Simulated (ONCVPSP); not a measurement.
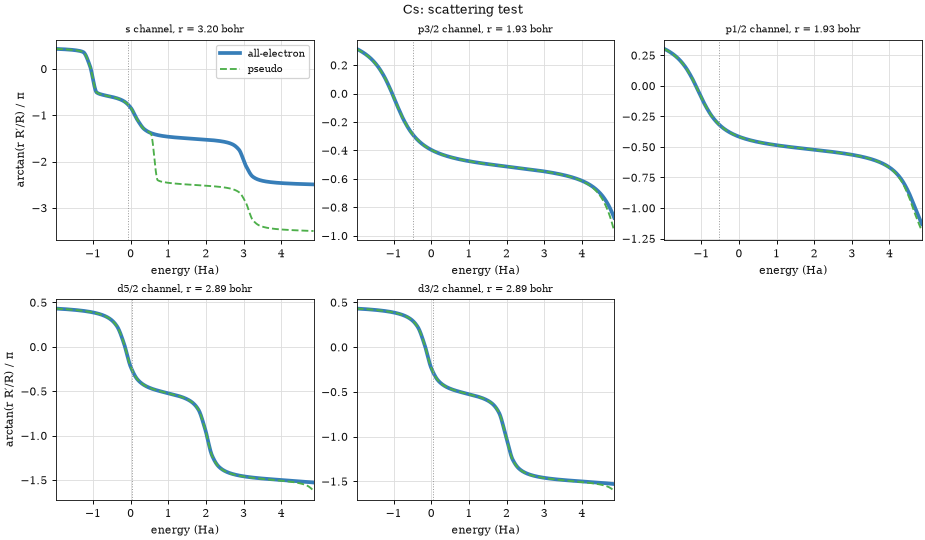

Fig. 1: Unwrapped phase arctan(r R′/R) in units of π against energy, all-electron (solid) and pseudo (dashed); the pseudo phase is matched to the all-electron one at the reference energy. Here R(r) is the radial function. A near-vertical step is a level narrower than the spacing of the points behind the curves. The dotted line marks the reference energy of the channel. Not drawn: f7/2: not judged; f5/2: not judged.

- Ghost states: Going away from the reference energies, the phases part by more than π/2 in: s at about 0.6 Ha (above its reference energy, pseudo phase lower, at the flagged ghost). Such a step is either a state that only one of the two atoms has or an ordinary level shifted in energy. The separate test gives: no bound ghost flagged; GHOST(+) flagged for s at 18.1 eV.
- Range over which the phases agree within 0.05 rad: s: up to about 0.6 Ha; p3/2: up to about 4.5 Ha; p1/2: up to about 4.3 Ha; d5/2: up to about 4.4 Ha; d3/2: up to about 4.4 Ha.

**Cs: pseudopotential generation (part 1 of 2)**

- system: caesium (Cs, Z = 55), core [Kr] 4d10, reference valence 5s2 5p6 6s1, valence charge 9.
- method: ONCV potential, PBE, fully relativistic, made with ONCVPSP 4.0.1

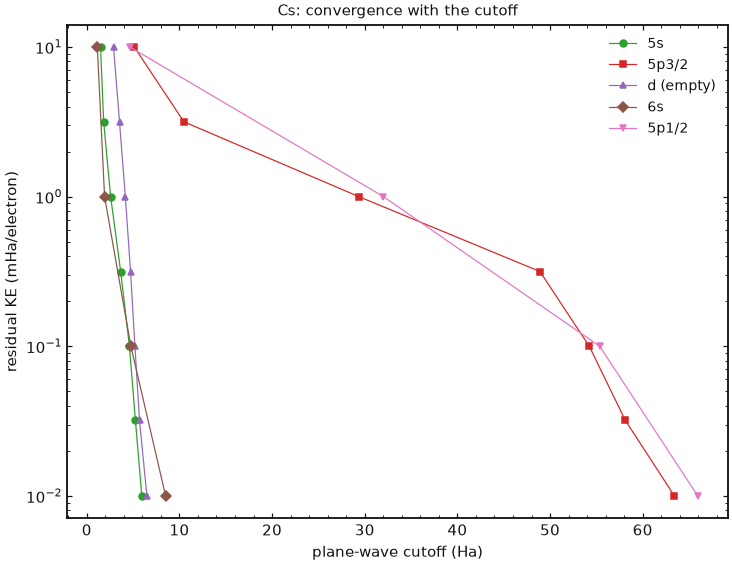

Fig. 2: Residual kinetic energy of the pseudo-waves (the first of each channel, and further valence shells) beyond the plane-wave cutoff, as the generator prints it.

- Cutoffs for the occupied states: 32 Ha for 1 mHa and 55 Ha for 0.1 mHa per electron. The first is set by 5p1/2.
- Cutoffs for 1 mHa per electron: 5p1/2: 32 Ha; 5p3/2: 29 Ha; d (empty): 4.2 Ha; 5s: 2.6 Ha; 6s: 1.9 Ha.

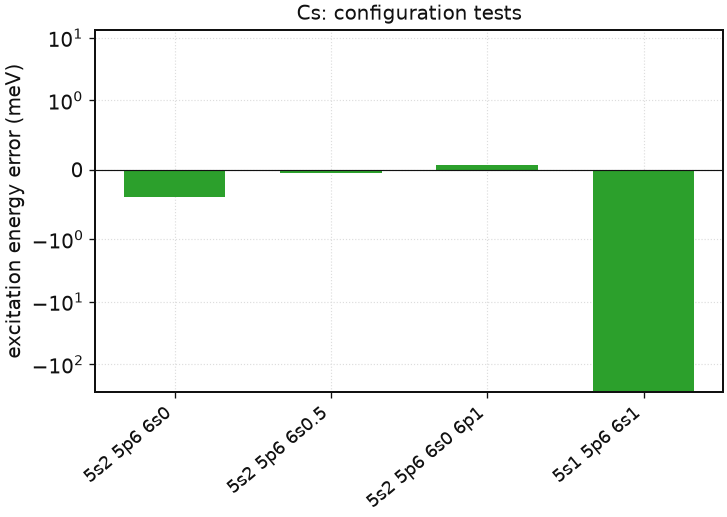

Fig. 3: Errors, all-electron minus pseudo, of the energies of valence configurations relative to the unpolarised reference 5s2 5p6 6s1.

- Worst configuration: 5s1 5p6 6s1 (charge +1): the error is -269 meV on an all-electron energy of +31.65 eV relative to the reference, or 0.85 %.
- Errors in meV: 5s2 5p6 6s0: -0.4; 5s2 5p6 6s0.5: 0.0; 5s2 5p6 6s0 6p1: +0.1; 5s1 5p6 6s1: -269.

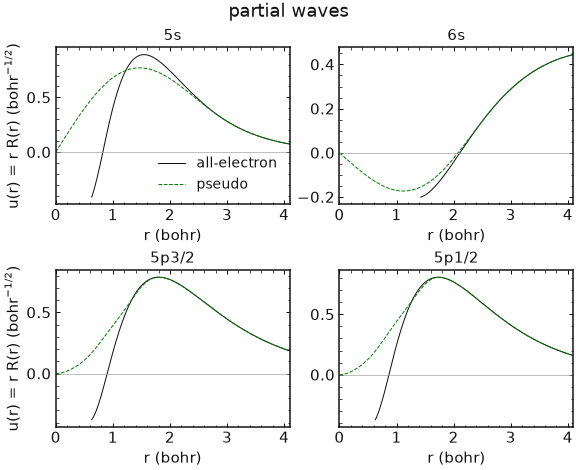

Fig. 4: All-electron valence functions (solid) with their pseudo partners (dashed). The innermost oscillations of some all-electron curves aren't drawn. Reference configuration 5s2 5p6 6s1.

- Matching radii: 5s at 3.15 bohr; 6s at 3.15 bohr; 5p3/2 at 1.90 bohr; 5p1/2 at 1.90 bohr. The curves merge smoothly, so the plot gives these only roughly.
- Nodes of the pseudo-waves: 5s has no node; 6s has a node at about 2.1 bohr; 5p3/2 has no node; 5p1/2 has no node. A node in 6s is expected, since a lower shell of the same l is also in the valence and the two must stay orthogonal.
- Cutoffs needed: 32 Ha (loose) and 55 Ha (tight), as the cutoffs at which the residual kinetic energy of the hardest occupied pseudo-wave falls to 1 and 0.1 mHa per electron.

These pictures come from the run below.

The input:
```
# ATOM AND REFERENCE CONFIGURATION
# atsym  z   nc   nv     iexc    psfile
  Cs 55.00    9    3        4      upf
#
#   n    l    f
    1    0    2.00
    2    0    2.00
    2    1    6.00
    3    0    2.00
    3    1    6.00
    3    2   10.00
    4    0    2.00
    4    1    6.00
    4    2   10.00
    5    0    2.00
    5    1    6.00
    6    0    1.00
#
# PSEUDOPOTENTIAL AND OPTIMIZATION
# lmax
    2
#
#   l,   rc,      ep,       ncon, nbas, qcut
    0    3.15    0.00    4    7    3.40
    1    1.90    0.00    4    8    3.50
    2    2.85    0.26    4    7    3.40
#
# LOCAL POTENTIAL
# lloc, lpopt,  rc(5),   dvloc0
    4    5    1.55    1.00
#
# VANDERBILT-KLEINMAN-BYLANDER PROJECTORs
# l, nproj, debl
    0    2    1.40
    1    2    3.70
    2    2    1.60
#
# MODEL CORE CHARGE
# icmod, fcfact, rcfact
    2    0.20    1.10
#
# LOG DERIVATIVE ANALYSIS
# epsh1, epsh2, depsh
   -2.00    5.00    0.02
#
# OUTPUT GRID
# rlmax, drl
    6.00    0.01
#
# TEST CONFIGURATIONS
# ncnf
    4
# nvcnf
#   n    l    f
    3
    5    0    2.00
    5    1    6.00
    6    0    0.00
#
    3
    5    0    2.00
    5    1    6.00
    6    0    0.50
#
    4
    5    0    2.00
    5    1    6.00
    6    0    0.00
    6    1    1.00
#
    3
    5    0    1.00
    5    1    6.00
    6    0    1.00
#
```

Command:
```bash
oncvpspr.x < Cs.dat > Cs.out
```

Log (extracts):
```
ONCVPSP  (Optimized Norm-Conservinng Vanderbilt PSeudopotential)
relativistic version 4.0.1

#   n    l    f        energy (Ha)
    1    0    2.00    -1.3145918D+03
    2    0    2.00    -2.0612850D+02
    2    1    6.00    -1.8096400D+02    -1.9390988D+02
    3    0    2.00    -4.2853606D+01
    3    1    6.00    -3.5270969D+01    -3.7751897D+01
    3    2   10.00    -2.5784655D+01    -2.6311318D+01
    4    0    2.00    -8.0864546D+00
    4    1    6.00    -5.7500419D+00    -6.2560203D+00
    4    2   10.00    -2.6911680D+00    -2.7751211D+00
    5    0    2.00    -9.8111269D-01
    5    1    6.00    -4.7820141D-01    -5.3807131D-01
    6    0    1.00    -7.6663052D-02

Reference configufation results
  iterations    27
  all-electron total energy (Ha)   -7.79027573D+03

Begin loop to  construct optimized pseudo wave functions
and semi-local pseudopoentials for all angular momenta

Calculating optimized projector #   1

 for l=   0

    Fraction of norm inside rc  0.977690
    Optimizing pswf for qcut=   3.40 a_B^-1,  ecut=   5.79 Ha
    Residual kinetic energy error=  9.79D-06 Ha

    Energy error per electron        Cutoff
         Ha          eV             Ha
         0.01000     0.27211        1.48
         0.00100     0.02721        2.57
         0.00010     0.00272        4.60
         0.00001     0.00027        5.94

Calculating optimized projector #   2

 for l=   0

    Fraction of norm inside rc  0.074552
    Optimizing pswf for qcut=   3.40 a_B^-1,  ecut=   5.79 Ha
    Residual kinetic energy error=  2.31D-05 Ha

    Energy error per electron        Cutoff
         Ha          eV             Ha
         0.01000     0.27211        1.14
         0.00100     0.02721        1.92
         0.00010     0.00272        4.76
         0.00001     0.00027        8.51

   Wellstate for l =  1  n =  7 kap= -2
     eigenvalue =   3.2218
     asymptotic potential =   3.7218
     half-point radius =  3.2321

Calculating optimized projector #   1

 for l=   1

    Fraction of norm inside rc  0.427239
    Optimizing pswf for qcut=   3.50 a_B^-1,  ecut=   6.13 Ha
    Residual kinetic energy error=  7.61D-03 Ha

    Energy error per electron        Cutoff
         Ha          eV             Ha
         0.01000     0.27211        5.13
         0.00100     0.02721       29.36
         0.00010     0.00272       54.23
         0.00001     0.00027       63.42

Calculating optimized projector #   2

 for l=   1

    Fraction of norm inside rc  0.113819
    Optimizing pswf for qcut=   3.50 a_B^-1,  ecut=   6.13 Ha
    Residual kinetic energy error=  6.62D-02 Ha

    Energy error per electron        Cutoff
         Ha          eV             Ha
         0.01000     0.27211       11.01
         0.00100     0.02721       32.25
         0.00010     0.00272       58.55
         0.00001     0.00027       67.16

   Wellstate for l =  1  n =  7 kap=  1
     eigenvalue =   3.1619

Calculating optimized projector #   1

 for l=   1

    Fraction of norm inside rc  0.480266
    Optimizing pswf for qcut=   3.50 a_B^-1,  ecut=   6.13 Ha
    Residual kinetic energy error=  7.68D-03 Ha

    Energy error per electron        Cutoff
         Ha          eV             Ha
         0.01000     0.27211        4.65
         0.00100     0.02721       32.02
         0.00010     0.00272       55.36
         0.00001     0.00027       65.94

Calculating optimized projector #   2

 for l=   1

    Fraction of norm inside rc  0.120051
    Optimizing pswf for qcut=   3.50 a_B^-1,  ecut=   6.13 Ha
    Residual kinetic energy error=  5.82D-02 Ha

    Energy error per electron        Cutoff
         Ha          eV             Ha
         0.01000     0.27211       11.09
         0.00100     0.02721       34.23
         0.00010     0.00272       62.81
         0.00001     0.00027       72.14

WARNING wellstate: moderately localized bound state found for n= 5 l=  2
WARNING scattering state with energy  0.05000000
WARNING will be used for the first projector

   Wellstate for l =  2  n =  5 kap= -3
     eigenvalue =   0.0500
     asymptotic potential =   0.5500
     half-point radius =  5.8593

   Wellstate for l =  2  n =  7 kap= -3
     eigenvalue =   1.6500
     asymptotic potential =   2.1500
     half-point radius =  5.0585

Calculating optimized projector #   1

 for l=   2

    Fraction of norm inside rc  0.427940
    Optimizing pswf for qcut=   3.40 a_B^-1,  ecut=   5.78 Ha
    Residual kinetic energy error=  2.59D-05 Ha

    Energy error per electron        Cutoff
         Ha          eV             Ha
         0.01000     0.27211        2.89
         0.00100     0.02721        4.16
         0.00010     0.00272        5.20
         0.00001     0.00027        6.49

Calculating optimized projector #   2

 for l=   2

    Fraction of norm inside rc  0.186986
    Optimizing pswf for qcut=   3.40 a_B^-1,  ecut=   5.78 Ha
    Residual kinetic energy error=  5.63D-04 Ha

    Energy error per electron        Cutoff
         Ha          eV             Ha
         0.01000     0.27211        4.23
         0.00100     0.02721        5.50
         0.00010     0.00272        7.88
         0.00001     0.00027       12.39

   Wellstate for l =  2  n =  5 kap=  2
     eigenvalue =   0.2600

   Wellstate for l =  2  n =  7 kap=  2
     eigenvalue =   1.6456

Calculating optimized projector #   1

 for l=   2

    Fraction of norm inside rc  0.439059
    Optimizing pswf for qcut=   3.40 a_B^-1,  ecut=   5.78 Ha
    Residual kinetic energy error=  3.79D-05 Ha

    Energy error per electron        Cutoff
         Ha          eV             Ha
         0.01000     0.27211        2.98
         0.00100     0.02721        4.28
         0.00010     0.00272        5.34
         0.00001     0.00027        7.70

Calculating optimized projector #   2

 for l=   2

    Fraction of norm inside rc  0.188948
    Optimizing pswf for qcut=   3.40 a_B^-1,  ecut=   5.78 Ha
    Residual kinetic energy error=  7.56D-04 Ha

    Energy error per electron        Cutoff
         Ha          eV             Ha
         0.01000     0.27211        4.32
         0.00100     0.02721        5.67
         0.00010     0.00272        8.52
         0.00001     0.00027       13.37

Construct Vanderbilt / Kleinmman-Bylander projectors

B matrix Hermiticity error, ll=  0  kap= -1
   1   2    3.7518D-05

  Orthonormal projector coefficients  4.7967E+00  6.1460E-01

B matrix Hermiticity error, ll=  1  kap= -2
   1   2   -3.3451D-04

  Orthonormal projector coefficients  6.2831E+00  1.5783E+00

B matrix Hermiticity error, ll=  1  kap=  1
   1   2   -3.5692D-04

  Orthonormal projector coefficients  6.3230E+00  1.7331E+00

B matrix Hermiticity error, ll=  2  kap= -3
   1   2   -7.0214D-05

  Orthonormal projector coefficients  2.5933E+00  2.9182E-01

B matrix Hermiticity error, ll=  2  kap=  2
   1   2   -7.0797D-05

  Orthonormal projector coefficients  2.6058E+00  2.9821E-01

 Orthonormal scalar projector coefficients, l =  1
  6.2823E+00  1.6366E+00  7.0184E-03  4.2153E-04

 Orthonormal spin-orbit projector coefficients, l =  1
 -4.8148E-01  2.9188E-01  7.1835E-02 -1.2052E-02

 Orthonormal scalar projector coefficients, l =  2
  2.5979E+00  2.9446E-01  2.8691E-04  1.0949E-05

 Orthonormal spin-orbit projector coefficients, l =  2
 -3.0525E-02  1.8697E-02  4.6842E-03 -3.9948E-04

Model core correction analysis
  based on d2Exc/dn_idn_j

d2excae - all-electron derivatives

   -1.996147D-02   -1.640040D-02   -1.168881D-03
   -1.640047D-02   -1.612483D-02   -2.253804D-03
   -1.168346D-03   -2.251563D-03   -2.747299D-02

d2excps - pseudofunction derivatives with no core correction

   -3.690784D-02   -2.300047D-02   -2.344276D-03
   -2.300116D-02   -2.311197D-02   -2.865116D-03
   -2.343885D-03   -2.861208D-03   -3.032689D-02

rms 2nd derivative error    6.950486E-03

amplitude prefactor, scale prefactor
    9.0800    1.1763

d2excps - pseudofunction derivatives with core correction

   -2.152075D-02   -1.845274D-02   -1.347587D-03
   -1.845231D-02   -2.162946D-02   -2.569422D-03
   -1.346400D-03   -2.565497D-03   -3.026077D-02

rms 2nd derivative error    2.337805E-03

Pseudoatom total energy  -20.573508

Diagnostic tests using Vanderbilt-Kleinman-Bylander pseudopotentials
  relativistic with J = L +/- 1/2 projectors

   l  kap   rcore       rmatch      e in        delta e    norm test   slope test

   0  -1   3.1630073   3.2590430  -0.9811127   0.0000003   1.0000724   1.0000660
   0  -1   3.1630073   3.2590430  -0.0766631   0.0000002   1.0000101   1.0000084

   1  -2   1.9022686   1.9600256  -0.4782014  -0.0000048   1.0000440   1.0000843
   1   1   1.9022686   1.9600256  -0.5380713   0.0000019   1.0000502   1.0000480
   1  -2   1.9022686   1.9600256   3.2217986   0.0000477   1.0004042   1.0004042
   1   1   1.9022686   1.9600256   3.1799570   0.0000599   1.0003817   1.0003817

   2  -3   2.8571597   2.9439093   0.0500000   0.0000006   1.0000368   1.0000368
   2   2   2.8571597   2.9439093   0.0455772   0.0000010   1.0000373   1.0000373
   2  -3   2.8571597   2.9439093   1.6500000   0.0000153   1.0001364   1.0001364
   2   2   2.8571597   2.9439093   1.6435674   0.0000162   1.0001346   1.0001346

Diagnostic tests using Vanderbilt-Kleinman-Bylander pseudopotentials
  relativistic with scalar and spin-orbit non-local projectors

   l  kap   rcore       rmatch      e in        delta e    norm test   slope test

   0  -1   3.1630073   3.2590430  -0.9811127   0.0000003   1.0000724   1.0000660
   0  -1   3.1630073   3.2590430  -0.0766631   0.0000002   1.0000101   1.0000084

   1  -2   1.9022686   1.9600256  -0.4782014  -0.0000155   1.0000415   0.9999853
   1   1   1.9022686   1.9600256  -0.5380713  -0.0000101   1.0000489   0.9999823
   1  -2   1.9022686   1.9600256   3.2217986   0.0000373   1.0003984   1.0003984
   1   1   1.9022686   1.9600256   3.1799570   0.0000524   1.0003768   1.0003768

   2  -3   2.8571597   2.9439093   0.0500000  -0.0000569   1.0000420   1.0000420
   2   2   2.8571597   2.9439093   0.0455772  -0.0000562   1.0000420   1.0000420
   2  -3   2.8571597   2.9439093   1.6500000   0.0000140   1.0001296   1.0001296
   2   2   2.8571597   2.9439093   1.6435674   0.0000153   1.0001295   1.0001295

Ghost test for J = L + 1/2

 Testing for bound ghosts
   n   l    E NL Schr. Eq   E Basis Diag.   E Cutoff

   1   0       -0.981112       -0.981109     19.10
   2   0       -0.076663       -0.063991     19.10

   2   1       -0.478206       -0.476295     83.34

   3   2       -0.013599        0.007358     31.49

 Testing for highly-localized positive-energy ghosts
       l    <radius>/rc     E Basis Diag.   E Cutoff

       0        0.545821        0.664931     19.10  WARNING - GHOST(+)

Ghost test for J = L - 1/2

 Testing for bound ghosts
   n   l    E NL Schr. Eq   E Basis Diag.   E Cutoff

   1   0       -0.981112       -0.981109     19.10
   2   0       -0.076663       -0.063991     19.10

   2   1       -0.538069       -0.536854     83.34

   3   2       -0.014942        0.004571     31.49

 Testing for highly-localized positive-energy ghosts
       l    <radius>/rc     E Basis Diag.   E Cutoff

       0        0.545821        0.664931     19.10  WARNING - GHOST(+)

Test configuration 0

   n   l kap    f        eae           eps        diff
   1   0  -1  2.0000-1314.59176025
   2   0  -1  2.0000 -206.12850442
   2   1  -2  4.0000 -180.96400131
   2   1   1  2.0000 -193.90987737
   3   0  -1  2.0000  -42.85360588
   3   1  -2  4.0000  -35.27096889
   3   1   1  2.0000  -37.75189665
   3   2  -3  6.0000  -25.78465512
   3   2   2  4.0000  -26.31131762
   4   0  -1  2.0000   -8.08645460
   4   1  -2  4.0000   -5.75004193
   4   1   1  2.0000   -6.25602029
   4   2  -3  6.0000   -2.69116805
   4   2   2  4.0000   -2.77512107
   5   0  -1  2.0000   -0.98111269   -0.98111243    2.60E-07
   5   1  -2  4.0000   -0.47820141   -0.47820620   -4.80E-06
   5   1   1  2.0000   -0.53807131   -0.53806936    1.95E-06
   6   0  -1  1.0000   -0.07666305   -0.07666286    1.89E-07

    Total energies and differences
      AE_ref= -7.79027573E+03  AE_tst= -7.79027573E+03  dif=  0.00E+00
      PS_ref= -2.05735079E+01  PS_tst= -2.05735079E+01  dif= -3.55E-15
      PSP excitation error=  3.55E-15

Test configuration 1

   n   l kap    f        eae           eps        diff
   1   0  -1  2.0000-1314.78477428
   2   0  -1  2.0000 -206.32139586
   2   1  -2  4.0000 -181.15687870
   2   1   1  2.0000 -194.10275517
   3   0  -1  2.0000  -43.04647380
   3   1  -2  4.0000  -35.46383239
   3   1   1  2.0000  -37.94476582
   3   2  -3  6.0000  -25.97752733
   3   2   2  4.0000  -26.50419096
   4   0  -1  2.0000   -8.27908948
   4   1  -2  4.0000   -5.94261685
   4   1   1  2.0000   -6.44862262
   4   2  -3  6.0000   -2.88362090
   4   2   2  4.0000   -2.96758558
   5   0  -1  2.0000   -1.17234943   -1.17300683   -6.57E-04
   5   1  -2  4.0000   -0.66721613   -0.66723705   -2.09E-05
   5   1   1  2.0000   -0.72776907   -0.72784111   -7.20E-05
   6   0  -1  0.0000   -0.20716771   -0.20716771    0.00E+00

    Total energies and differences
      AE_ref= -7.79027573E+03  AE_tst= -7.79013378E+03  dif=  1.42E-01
      PS_ref= -2.05735079E+01  PS_tst= -2.04315372E+01  dif=  1.42E-01
      PSP excitation error= -1.45E-05

Test configuration 2
```

(Continued in part 2.) Outcome of the run: generated, with a spurious state above the valence levels.

Run time: the ONCVPSP run behind this took 5.8 s (wall time) on one thread (processor not recorded).
